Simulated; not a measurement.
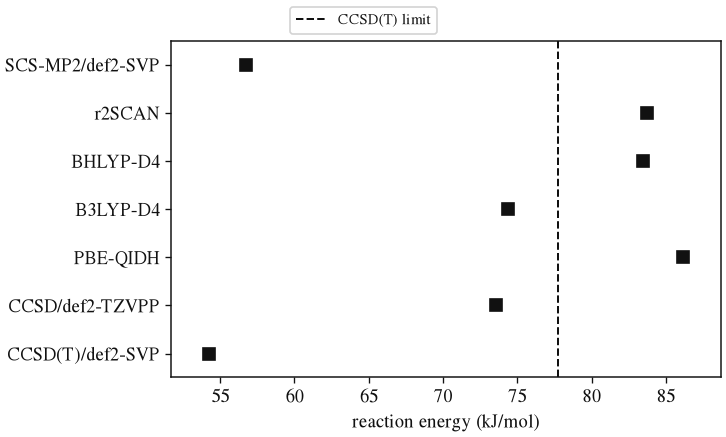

Electronic reaction energy of HfIF₃ ([F][Hf]([F])([F])[I]) + C₃H₉N (CCNC) → C₃H₈F₃HfN (CC[N](C)[Hf]([F])([F])[F]) + HI (I) (SMILES in brackets) at several levels (functionals in def2-TZVPP unless a basis is named), isolated molecules at PBE0-D4 triple-zeta geometries, minima by their frequencies, no zero-point or thermal terms. The line is frozen-core CCSD(T) at the basis limit (MP2 extrapolated from triple and quadruple zeta, plus CCSD(T) less MP2 in a smaller set). PBE-QIDH holds a correlation term that converges slowly with the basis, so part of the distance to the limit is basis error. No dispersion term is added to r2SCAN and PBE-QIDH. The distance of SCS-MP2/def2-SVP, CCSD/def2-TZVPP and CCSD(T)/def2-SVP to the limit includes basis error. Core potentials past Kr. The limit lies 6.5 kJ/mol from CCSD(T)/def2-TZVPP, so the line itself is uncertain by a part of that.

Which level comes closest to the line (CCSD(T) limit), and which misses most?

Closest B3LYP-D4 (74.4 kJ/mol), against 77.7 kJ/mol; farthest CCSD(T)/def2-SVP (54.3 kJ/mol).

Give the values.

```csv
level,kJ/mol,less CCSD(T) limit
SCS-MP2/def2-SVP,56.7,−21.0
r2SCAN,83.7,6.0
BHLYP-D4,83.5,5.7
B3LYP-D4,74.4,−3.4
PBE-QIDH,86.2,8.4
CCSD/def2-TZVPP,73.5,−4.2
CCSD(T)/def2-SVP,54.3,−23.5
CCSD(T) limit,77.7,0.0
```

Caveats: outer-core shells are correlated without core-valence functions, which makes the correlated values less sure; spin-orbit coupling is left out, and with I and Hf it can shift these values; one conformer of each flexible molecule.
